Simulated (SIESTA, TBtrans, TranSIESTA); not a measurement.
## 2 layers of Ta in Cu(111), on the host's in-plane sites (relaxed at zero bias, lead layers held): electron transport

A study of how the conductance of 2 layers of Ta in Cu(111), on the host's in-plane sites (relaxed at zero bias, lead layers held) changes with the level of theory. The current runs along the third cell vector; the first and last atoms are layers of the leads.

Method: PBE, numerical atomic orbitals (DZP), PseudoDojo norm-conserving files converted to PSML; other levels are named step by step, in the first sound run; inputs show where later runs differ, in SIESTA 5.4.2, TranSIESTA 5.4.2 and TBtrans 5.4.2.

In doubt: a PseudoDojo file used here is known to give poor structures and forces, which bears on pressures, cells, forces and phonons.

### Step 1. Starting point

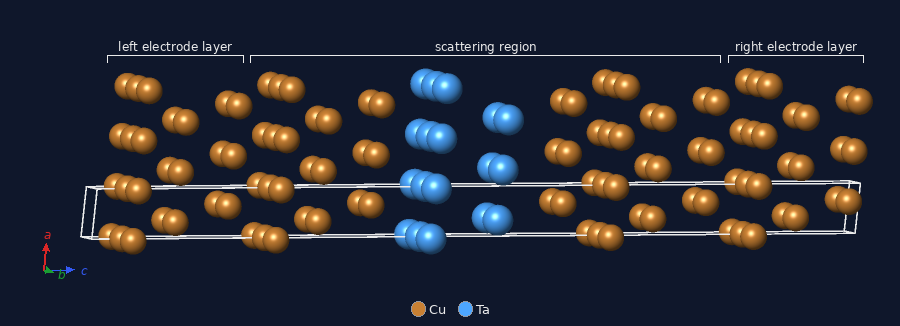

Start, viewed from the side, with the c axis across the page; copper orange, tantalum blue. 3×2×1 cells are drawn. Some periodic images of atoms are drawn too.

The cell holds 15 atoms: 13 Cu and 2 Ta. Cell: a = 2.574 Å, b = 2.574 Å, c = 33.699 Å, α = 90.0°, β = 90.0°, γ = 60.0°. Regions: left electrode layer, 3 atoms (3 Cu); scattering region, 9 atoms (7 Cu and 2 Ta); right electrode layer, 3 atoms (3 Cu). The structure's axis is c.

### Step 2. Relaxation with the leads held

Contact distances set the coupling to the leads, so they are relaxed before any transport step; the lead layers are held so that they stay copies of the electrode cell.

Input file RELAX.fdf:

```
SystemLabel RELAX
NumberOfAtoms 15
NumberOfSpecies 2
%block ChemicalSpeciesLabel
  1 29 Cu
  2 73 Ta
%endblock ChemicalSpeciesLabel
LatticeConstant 1.0 Ang
%block LatticeVectors
  2.573869 0.000000 0.000000
  1.286934 2.229036 0.000000
  0.000000 0.000000 33.698601
%endblock LatticeVectors
AtomicCoordinatesFormat Ang
%block AtomicCoordinatesAndAtomicSpecies
  0.000000 0.000000 1.050777 1
  1.286934 0.743012 3.152332 1
  2.573869 1.486024 5.253887 1
  0.000000 0.000000 7.355442 1
  1.286934 0.743012 9.456997 1
  2.573869 1.486024 11.558552 1
  0.000000 0.000000 14.203927 2
  1.286934 0.743012 17.393120 2
  2.573869 1.486024 20.038494 1
  0.000000 0.000000 22.140049 1
  1.286934 0.743012 24.241604 1
  2.573869 1.486024 26.343159 1
  0.000000 0.000000 28.444714 1
  1.286934 0.743012 30.546269 1
  2.573869 1.486024 32.647824 1
%endblock AtomicCoordinatesAndAtomicSpecies
XC.Functional GGA
XC.Authors PBE
PAO.BasisSize DZP
PAO.EnergyShift 0.01 Ry
PAO.SplitNorm 0.15
Mesh.Cutoff 250 Ry
ElectronicTemperature 800 K
Spin non-polarized
MaxSCFIterations 70
SCF.MustConverge true
SCF.DM.Tolerance 0.001
SCF.H.Tolerance 0.01 eV
SCF.Mixer.Method Pulay
SCF.Mixer.Weight 0.05
SCF.Mixer.History 10
WriteMullikenPop 1
%block kgrid.MonkhorstPack
  6 0 0 0.0
  0 6 0 0.0
  0 0 2 0.0
%endblock kgrid.MonkhorstPack
Diag.ParallelOverK true
MD.TypeOfRun Broyden
MD.Steps 16
MD.MaxForceTol 0.08 eV/Ang
MD.MaxDispl 0.15 Ang
Geometry.Must.Converge false
WriteForces true
WriteMDXmol true
%block Geometry.Constraints
  atom [1 -- 3]
  atom [13 -- 15]
%endblock Geometry.Constraints
```

Run with:

```console
OMP_NUM_THREADS=1 mpirun -n 4 siesta RELAX.fdf > relax.out
```

Output:

```text
[set-up: chosen lines alone; mixer, timer, moment and ruler lines and repeats of a warning are left out throughout]
                           *  WELCOME TO SIESTA  *
reinit: Reading from file RELAX.fdf
reinit: System Label: RELAX
Semicore shell(s) with  8 electrons included in the valence for Cu
Semicore shell(s) with  8 electrons included in the valence for Ta
%block PAO.Basis                 # Define Basis set
# WARNING: This information might be incomplete!
Cu                    5                    # Species label, number of l-shells
 n=3   0   1                         # n, l, Nzeta
   2.152
   1.000
 n=4   0   2                         # n, l, Nzeta
   6.292      4.520
   1.000      1.000
 n=3   1   1                         # n, l, Nzeta
   2.384
   1.000
 n=4   1   1                         # n, l, Nzeta
   6.292
   1.000
 n=3   2   2                         # n, l, Nzeta
   4.057      2.474
   1.000      1.000
Ta                    5                    # Species label, number of l-shells
 n=5   0   1                         # n, l, Nzeta
   2.856
   1.000
 n=6   0   2                         # n, l, Nzeta
   6.776      5.012
   1.000      1.000
 n=5   1   1                         # n, l, Nzeta
   3.407
   1.000
 n=6   1   1                         # n, l, Nzeta
   6.776
   1.000
 n=5   2   2                         # n, l, Nzeta
   6.057      4.231
   1.000      1.000
%endblock PAO.Basis
siesta: System type = bulk
initatomlists: Number of atoms, orbitals, and projectors:     15   285   298
redata: Spin configuration                          = none
redata: Mesh Cutoff                                 =   250.0000 Ry
redata: Max. number of SCF Iter                     =       70
Total number of electrons:   273.000000
siesta: k-grid: Number of k-points = 46
  [ 1 -- 3 ]
  [ 13 -- 15 ]
                        Begin Broyden opt. move =      0
Attempting to read DM from file... Failed...
InitMesh: MESH = 24 x 24 x 324 = 186624
InitMesh: Mesh cutoff (required, used) =   250.000   255.487 Ry
[...]
iscf     Eharris(eV)        E_KS(eV)     FreeEng(eV)     dDmax    Ef(eV) dHmax(eV)
   scf:    1   -57130.089661   -66129.359717   -66129.907981  2.772377  3.266638715.982089
   scf:    2   314937.790070    46254.948558    46254.919097 38.567887  4.497590**********
   scf:    3   -88185.425440   -66408.485456   -66408.614031 39.005446  1.995612695.238855
   scf:    4   -71135.391214   -69322.477676   -69322.641564  1.210627  1.452693392.940937
   scf:    5   -70375.292002   -70501.006421   -70501.253045  0.446836  1.286762 40.462127
   scf:    6   -69244.327455   -70153.297087   -70153.393784  0.657774 -0.132229222.869788
   scf:    7   -70387.182809   -70278.266097   -70278.364806  0.052274 -0.189747181.426524
   scf:    8   -24494.584443   -56539.892382   -56540.314522  2.775408  0.505396**********
   scf:    9   -74743.918298   -68019.256455   -68019.577866  1.936588 -1.025400553.298812
   scf:   10   -71251.845089   -70513.618259   -70513.740017  0.855945 -1.037610 97.709355
   scf:   11   -70599.969374   -70591.535089   -70591.661352  0.147137 -1.228433 14.881111
   scf:   12   -70563.528016   -70584.630329   -70584.746665  0.080114 -1.208711 37.076456
[... 275 or more further cycles, with the geometry moves between them ...]
   scf:    3   -80889.049661   -70525.527515   -70525.637444153.649865 -1.352404100.987546
   scf:    4   -70618.496384   -70584.789411   -70584.912015  0.098341 -1.419325 40.494875
   scf:    5   -70596.621307   -70591.405948   -70591.531783  0.019414 -1.429323 27.131078
   scf:    6   -70598.357241   -70596.959014   -70597.089941  0.033498 -1.443174  4.900942
   scf:    7   -70594.013546   -70596.330717   -70596.462737  0.020248 -1.450241 10.592990
   scf:    8   -70595.661843   -70596.933459   -70597.064344  0.022474 -1.442190  5.351278
   scf:    9   -70597.218673   -70597.138634   -70597.270192  0.005436 -1.443988  1.294908
   scf:   10   -70597.155419   -70597.149392   -70597.281075  0.001079 -1.444067  0.509803
   scf:   11   -70597.142522   -70597.146350   -70597.278028  0.000584 -1.443322  0.801550
   scf:   12   -70597.152526   -70597.151185   -70597.282968  0.000875 -1.443376  0.147830
   scf:   13   -70597.151152   -70597.151302   -70597.283131  0.000418 -1.443074  0.042116
   scf:   14   -70597.151321   -70597.151319   -70597.283144  0.000085 -1.443070  0.008538
SCF Convergence by DM+H criterion
max |DM_out - DM_in|         :     0.0000850423
max |H_out - H_in|      (eV) :     0.0085384532
SCF cycle converged after 14 iterations
[...]
siesta: E_KS(eV) =           -70597.1513
[...]
Max    0.048692    constrained
[...]
outcoor: Relaxed atomic coordinates (Ang):
[...]
siesta: Final energy (eV):
siesta:  Band Struct. =   -9918.903611
siesta:       Kinetic =   31697.568314
siesta:       Hartree =   39759.482577
siesta:         Edftu =       0.000000
siesta:       Eso     =       0.000000
siesta:    Ext. field =       0.000000
siesta:         Exch. =   -8583.432940
siesta:         Corr. =    -471.035456
siesta:     Bulk bias =       0.000000
siesta:   Exch.-corr. =   -9054.468395
siesta:  Ion-electron = -112049.701120
siesta:       Ion-ion =  -20950.032695
siesta:       Ekinion =       0.000000
siesta: D3 dispersion =       0.000000
siesta:         Total =  -70597.151319
siesta:         Fermi =      -1.443070
siesta: Atomic forces (eV/Ang):
siesta:      1    0.000002    0.000002   -0.004087
siesta:      2   -0.000000   -0.000000    0.013012
siesta:      3   -0.000011   -0.000006    0.279349
siesta:      4    0.000044    0.000028   -0.041486
siesta:      5   -0.000248   -0.000157   -0.008873
siesta:      6    0.000001    0.000003    0.032312
siesta:      7   -0.000013   -0.000008   -0.042881
siesta:      8    0.000065    0.000048    0.046973
siesta:      9    0.000032    0.000032   -0.029519
siesta:     10    0.000276    0.000045    0.002371
siesta:     11    0.000040    0.000037   -0.040351
siesta:     12   -0.000016   -0.000012   -0.048692
siesta:     13    0.000008    0.000005   -0.152143
siesta:     14    0.000004    0.000003    0.017384
siesta:     15   -0.000000    0.000000   -0.007417
siesta: ----------------------------------------
siesta:    Tot    0.000184    0.000019    0.015951
[...]
WARNING: BASIS_ENTHALPY and BASIS_HARRIS_ENTHALPY files are deprecated. They will be removed in future releases.
[...]
Mulliken Atomic Populations:
Atom #   charge [q] valence [e]  Species
     1    -0.000075   19.000075  Cu
     2    -0.011731   19.011731  Cu
     3     0.002655   18.997345  Cu
     4     0.008671   18.991329  Cu
     5     0.018821   18.981179  Cu
     6    -0.069714   19.069714  Cu
     7     0.050970   12.949030  Ta
     8     0.050859   12.949141  Ta
     9    -0.069134   19.069134  Cu
    10     0.021691   18.978309  Cu
    11     0.001496   18.998504  Cu
    12     0.001893   18.998107  Cu
    13    -0.002961   19.002961  Cu
    14    -0.004437   19.004437  Cu
    15     0.000994   18.999006  Cu
--------------------
 Total    -0.000000
[...]
Job completed
Job completed
```

The job ended after 7.1 min (4 MPI ranks of Arm Neoverse V2, shared host; peak memory 0.89 GiB).

Relaxation path:

```
step  energy less that of the first step (eV)
   1                                   0.0000
   2                                  -0.0292
   3                                  -0.2806
   4                                  -0.3024
   5                                  -0.3639
   6                                  -0.4014
   7                                  -0.3847
   8                                  -0.4096
   9                                  -0.3833
  10                                  -0.4107
  11                                  -0.4400
  12                                  -0.4432
  13                                  -0.4452
```

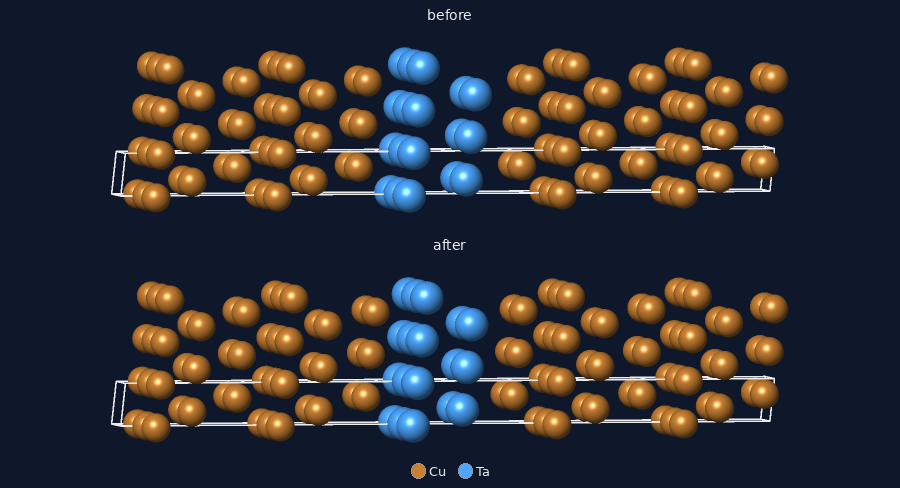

The structure before and after the relaxation, drawn at the same scale.

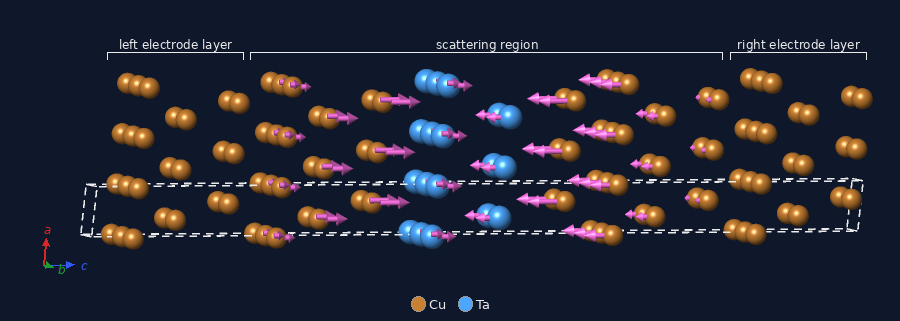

Displacements in the relaxation, exaggerated; the longest in the cell stands for 0.39 Å. 3×2×1 cells are drawn. Some periodic images of atoms are drawn too.

The atoms that moved most (Å):

```
atom     dx     dy      dz  length
 Cu6  0.000  0.000   0.394   0.394
 Cu9  0.000  0.000  -0.393   0.393
 Cu5  0.000  0.000   0.278   0.278
Cu10  0.000  0.000  -0.277   0.277
 Ta7  0.000  0.000   0.196   0.196
 Ta8  0.000  0.000  -0.192   0.192
Cu11  0.000  0.000  -0.148   0.148
 Cu4  0.000  0.000   0.139   0.139
```

Final coordinates:

```xyz
15
Lattice="2.5739 0.0000 0.0000 1.2869 2.2290 0.0000 0.0000 0.0000 33.6986" Properties=species:S:1:pos:R:3 pbc="T T T"
Cu    0.0000    0.0000    1.0508
Cu    1.2869    0.7430    3.1523
Cu    2.5739    1.4860    5.2539
Cu    0.0000    0.0000    7.4947
Cu    1.2871    0.7431    9.7346
Cu    2.5739    1.4860   11.9528
Ta    0.0000    0.0000   14.3999
Ta    1.2869    0.7430   17.2008
Cu    2.5739    1.4861   19.6456
Cu    0.0004    0.0004   21.8635
Cu    1.2870    0.7430   24.0933
Cu    2.5739    1.4860   26.2826
Cu    0.0000    0.0000   28.4447
Cu    1.2869    0.7430   30.5463
Cu    2.5739    1.4860   32.6478
```

Numbers from this step:

```yaml
free_energy: -70597.2831 eV
fermi_energy: -1.443 eV
orbitals: 285
largest_force_component_on_a_free_atom: 0.04869 eV/Å
geometry_steps: 14
```

The path lists 13 of the run's 14 geometries; the energy of the last one is missing from the table. From the first geometry to the last the energy changes by -0.448 eV.

### Step 3. One principal layer of the lead

This step: PBE, numerical atomic orbitals (DZP), PseudoDojo norm-conserving files converted to PSML; periodic bulk run (SIESTA 5.4.2).

System of this step: principal layer of the lead. It takes space group Fm-3m (No. 225, cubic). Conventional cell: a = 3.640 Å, b = 3.640 Å, c = 3.640 Å, α = 90.00°, β = 90.00°, γ = 90.00°. Cu has 12 Cu at 2.57 Å nearest.

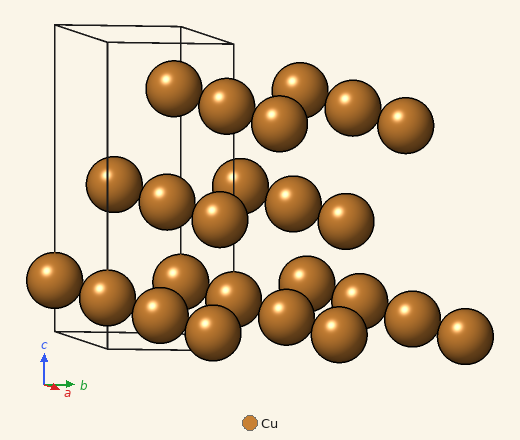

The cell of this step (copper orange). 3×2×1 cells are drawn. Some periodic images of atoms are drawn too.

The half-infinite leads enter through self-energies, which come from the Hamiltonian of one bulk principal layer. This run also gives the lead's Fermi level, to which the junction is matched.

Input file ELEC.fdf:

```
SystemLabel ELEC
NumberOfAtoms 3
NumberOfSpecies 2
%block ChemicalSpeciesLabel
  1 29 Cu
  2 73 Ta
%endblock ChemicalSpeciesLabel
LatticeConstant 1.0 Ang
%block LatticeVectors
  2.573869 0.000000 0.000000
  1.286934 2.229036 0.000000
  0.000000 0.000000 6.304665
%endblock LatticeVectors
AtomicCoordinatesFormat Ang
%block AtomicCoordinatesAndAtomicSpecies
  0.000000 0.000000 1.050777 1
  1.286934 0.743012 3.152332 1
  2.573869 1.486024 5.253887 1
%endblock AtomicCoordinatesAndAtomicSpecies
XC.Functional GGA
XC.Authors PBE
PAO.BasisSize DZP
PAO.EnergyShift 0.01 Ry
PAO.SplitNorm 0.15
Mesh.Cutoff 300 Ry
ElectronicTemperature 300 K
Spin non-polarized
MaxSCFIterations 200
SCF.MustConverge true
SCF.DM.Tolerance 0.0001
SCF.H.Tolerance 0.001 eV
SCF.Mixer.Method Pulay
SCF.Mixer.Weight 0.05
SCF.Mixer.History 10
WriteMullikenPop 1
%block kgrid.MonkhorstPack
  10 0 0 0.0
  0 10 0 0.0
  0 0 16 0.0
%endblock kgrid.MonkhorstPack
Diag.ParallelOverK true
TS.HS.Save true
TS.DE.Save true
```

Run with:

```console
OMP_NUM_THREADS=1 mpirun -n 4 siesta ELEC.fdf > dzp.lead.out
```

Output:

```text
[set-up: chosen lines alone; mixer, timer, moment and ruler lines and repeats of a warning are left out throughout]
                           *  WELCOME TO SIESTA  *
reinit: Reading from file ELEC.fdf
reinit: System Label: ELEC
Semicore shell(s) with  8 electrons included in the valence for Cu
Semicore shell(s) with  8 electrons included in the valence for Ta
%block PAO.Basis                 # Define Basis set
# WARNING: This information might be incomplete!
Cu                    5                    # Species label, number of l-shells
 n=3   0   1                         # n, l, Nzeta
   2.152
   1.000
 n=4   0   2                         # n, l, Nzeta
   6.292      4.520
   1.000      1.000
 n=3   1   1                         # n, l, Nzeta
   2.384
   1.000
 n=4   1   1                         # n, l, Nzeta
   6.292
   1.000
 n=3   2   2                         # n, l, Nzeta
   4.057      2.474
   1.000      1.000
Ta                    5                    # Species label, number of l-shells
 n=5   0   1                         # n, l, Nzeta
   2.856
   1.000
 n=6   0   2                         # n, l, Nzeta
   6.776      5.012
   1.000      1.000
 n=5   1   1                         # n, l, Nzeta
   3.407
   1.000
 n=6   1   1                         # n, l, Nzeta
   6.776
   1.000
 n=5   2   2                         # n, l, Nzeta
   6.057      4.231
   1.000      1.000
%endblock PAO.Basis
siesta: System type = bulk
initatomlists: Number of atoms, orbitals, and projectors:      3    57    54
redata: Spin configuration                          = none
redata: Mesh Cutoff                                 =   300.0000 Ry
redata: Max. number of SCF Iter                     =      200
Total number of electrons:    57.000000
siesta: k-grid: Number of k-points = 860
Attempting to read DM from file... Failed...
InitMesh: MESH = 24 x 24 x 72 = 41472
InitMesh: Mesh cutoff (required, used) =   300.000   320.398 Ry
[...]
iscf     Eharris(eV)        E_KS(eV)     FreeEng(eV)     dDmax    Ef(eV) dHmax(eV)
   scf:    1   -15344.131937   -15433.377579   -15433.385290  1.852031  3.752233 26.736284
   scf:    2   -15457.492676   -15445.823510   -15445.830769  0.358534  2.918923 22.424273
   scf:    3   -15483.107431   -15474.978180   -15474.980257  1.241837 -0.849146  0.224823
   scf:    4   -15474.995008   -15474.990156   -15474.992374  0.023111 -0.817094  0.262112
   scf:    5   -15474.980132   -15474.987189   -15474.989606  0.070566 -0.986134  0.273293
   scf:    6   -15474.995264   -15474.992288   -15474.994626  0.016340 -0.992355  0.074581
   scf:    7   -15474.987157   -15474.990872   -15474.993134  0.008142 -1.040005  0.177979
   scf:    8   -15474.993247   -15474.992580   -15474.994893  0.005737 -1.014231  0.011071
mix: Pulay -- inversion failed, > SVD [rank/size] 4 / 7
   scf:    9   -15474.992582   -15474.992583   -15474.994900  0.000868 -1.014512  0.002954
   scf:   10   -15474.992583   -15474.992583   -15474.994900  0.000024 -1.014362  0.002208
   scf:   11   -15474.992583   -15474.992583   -15474.994900  0.000024 -1.014256  0.002043
   scf:   12   -15474.992583   -15474.992583   -15474.994900  0.000310 -1.012719  0.000623
   scf:   13   -15474.992583   -15474.992584   -15474.994899  0.000277 -1.013174  0.003967
   scf:   14   -15474.992583   -15474.992583   -15474.994900  0.000167 -1.012782  0.000613
   scf:   15   -15474.992583   -15474.992583   -15474.994900  0.000033 -1.012716  0.000002
SCF Convergence by DM+H criterion
max |DM_out - DM_in|         :     0.0000325302
max |H_out - H_in|      (eV) :     0.0000022302
SCF cycle converged after 15 iterations
[...]
siesta: E_KS(eV) =           -15474.9926
[...]
Max    0.000018    constrained
[...]
siesta: Final energy (eV):
siesta:  Band Struct. =   -2094.296909
siesta:       Kinetic =    7095.382599
siesta:       Hartree =    4651.602925
siesta:         Edftu =       0.000000
siesta:       Eso     =       0.000000
siesta:    Ext. field =       0.000000
siesta:         Exch. =   -1806.920002
siesta:         Corr. =     -95.827488
siesta:     Bulk bias =       0.000000
siesta:   Exch.-corr. =   -1902.747491
siesta:  Ion-electron =  -16525.326271
siesta:       Ion-ion =   -8793.904346
siesta:       Ekinion =       0.000000
siesta: D3 dispersion =       0.000000
siesta:         Total =  -15474.992583
siesta:         Fermi =      -1.012716
[...]
WARNING: BASIS_ENTHALPY and BASIS_HARRIS_ENTHALPY files are deprecated. They will be removed in future releases.
[...]
Mulliken Atomic Populations:
Atom #   charge [q] valence [e]  Species
     1    -0.000000   19.000000  Cu
     2     0.000000   19.000000  Cu
     3    -0.000000   19.000000  Cu
--------------------
 Total    -0.000000
[...]
Job completed
Job completed
```

Wall time 12 s (4 MPI ranks); peak memory 0.67 GiB.

This step gave:

```yaml
free_energy: -15474.9949 eV
fermi_energy: -1.013 eV
orbitals: 57
largest_coupling_past_the_next_principal_layer: 0 eV
```

SIESTA lists orbital radii in bohr. The longest on the lead's atoms, 6.29 bohr, is 3.33 Å, so two such orbitals overlap up to 6.66 Å; the nearest atoms of layers two apart are 8.54 Å apart. The projectors of the pseudopotentials let the Hamiltonian reach a little farther than the overlap.

The open system couples each principal layer to its neighbours alone. The stored Hamiltonian has no element past the next layer.

(Part 1 of 4 ends here.)

[Logs are printed without paths, hosts, clocks, repeated set-up lines and the standing remarks that a program may print on its own settings, such as how far it seeks lower states.]

[Hosts, paths, dates, database ids (printed as entryN), source tags and the programs' standing remarks are cut or masked in the printed files.]

[The hand estimate by Mott's formula is printed only where it lies within 25 % of the full integral.]
